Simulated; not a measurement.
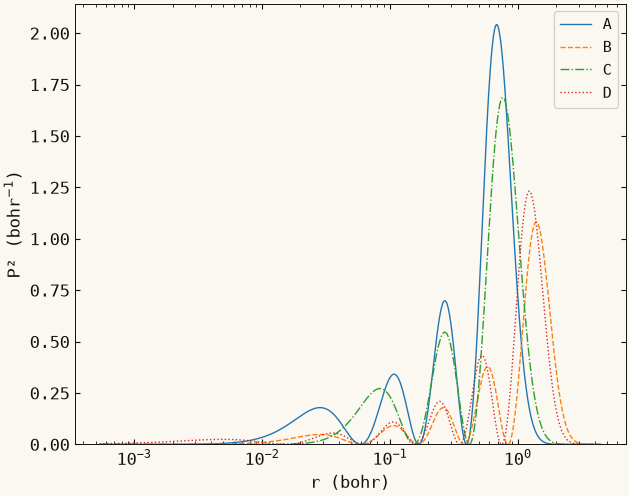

Np¹¹⁺ (Z = 93, 82 electrons) in the configuration [Kr] 4d10 4f14 5s2 5p5 5d10 6s2 6p3 (high spin). The calculation used the in-house radial solver at this level: scalar-relativistic Kohn-Sham, LDA (Slater exchange, Perdew-Wang correlation), spin-polarised, spherical densities, finite nucleus.

```
Z 93
configuration [Kr] 4d10 4f14 5s2 5p5 5d10 6s2 6p3
relativity scalar-relativistic
functional lda,pw
spin polarised
nucleus finite rms 5.7436 fm
c 137.035999084
```

The plot shows the radial probability densities P² of 5p up, 6s up, 5d up and 6p up.

Question: Which curve belongs to which orbital?

Answer: A is 5p up; B is 6p up; C is 5d up; D is 6s up. 5p up: outer maximum at 0.684 bohr, ⟨r⟩ = 0.722 bohr, 3 nodes, eigenvalue −393.8 eV; 5d up: outer maximum at 0.764 bohr, ⟨r⟩ = 0.825 bohr, 2 nodes, eigenvalue −277.2 eV; 6s up: outer maximum at 1.23 bohr, ⟨r⟩ = 1.27 bohr, 5 nodes, eigenvalue −202.6 eV; 6p up: outer maximum at 1.40 bohr, ⟨r⟩ = 1.44 bohr, 4 nodes, eigenvalue −167.0 eV.

The run behind this needed 0.28 s (wall time) on one thread (processor not recorded).
